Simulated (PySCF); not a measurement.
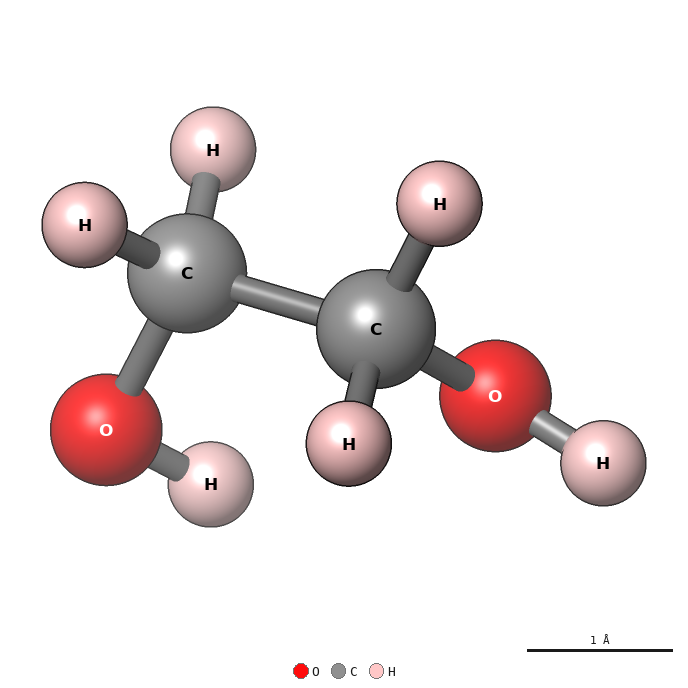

Depth is shown by fading: the farther an atom, the more it takes the colour of the background. Computed geometry: PBE0-D3(BJ)/def2-SVP optimisation. No frequency run is at hand to confirm it as a minimum. Masses are those of the most abundant isotopes; constants are for the rigid equilibrium geometry.

What kind of rotor is it, and what are its rotational constants in MHz?

An asymmetric top (C1): A = 15339, B = 5854, C = 4767 MHz. Ray's parameter κ is −0.79, nearer the prolate limit.

The PBE0-D3(BJ)/def2-SVP geometry optimisation behind this (10 atoms in its input) took 15 s of wall time on one thread (processor not recorded).
